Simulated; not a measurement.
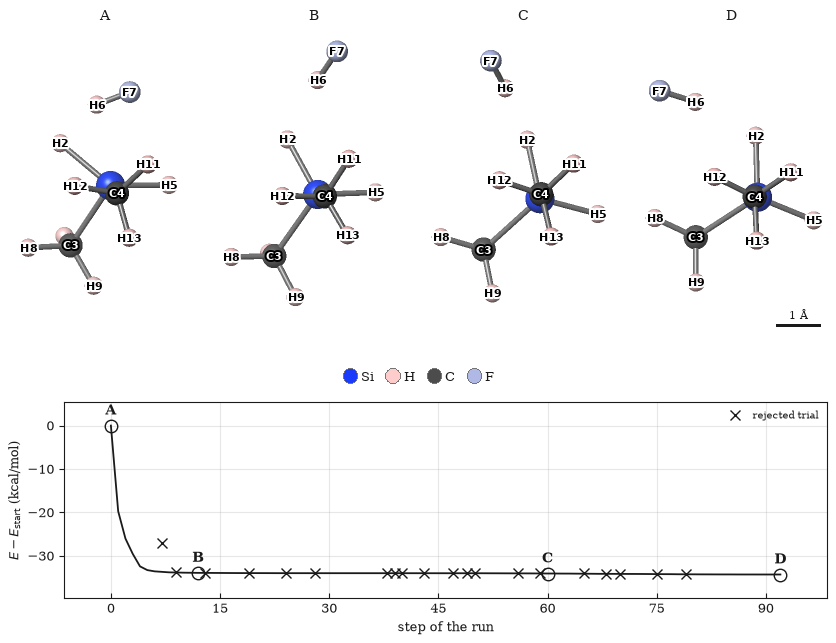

Frames of a relaxation of C2H9FSi (started from a transition state, displaced along its imaginary mode), marked on the history of the run. The picture is a ball-and-stick view, seen from a free direction.

Method: RKS PBE0-D4/def2-TZVP. Settings: force threshold 0.005 eV/Å; at most 200 steps.

Describe the path.

Answer. After 72 accepted moves (92 points after the start) the energy has fallen by 34.3 kcal/mol. The largest force component goes from 9.3 to 0.0027 eV/Å. The line search rejected the trial steps at points 7, 9, 13, 19, 24, 28, 38, 39 and more of the run, counted from 0. The forces were under the threshold at step 25 (counted from 0), but the run went on from there. The largest move after the best rigid fit is that of the F atom, 2.25 Å. By element the largest moves are F 2.25 Å, H 1.60 Å, Si 0.54 Å, C 0.26 Å. Some distances before and after: F–Si 2.213 → 3.362 Å, H–Si 1.899 → 2.635 Å, F–H 0.842 → 0.930 Å, H–Si 1.563 → 1.508 Å. Among the angles between lasting bonds that change: H–Si–H 124.5° → 104.9°, H–Si–C 90.4° → 108.4°, C–Si–H 106.4° → 111.0°. The run took 6 min on 4 threads of Arm Neoverse N1 (shared host). From step 0 to 12: the F atom moves most (1.05 Å), energy −33.9 kcal/mol. From step 12 to 60: the F atom moves most (1.21 Å), energy −0.15 kcal/mol. From step 60 to 92: the F atom moves most (1.17 Å), energy −0.23 kcal/mol.
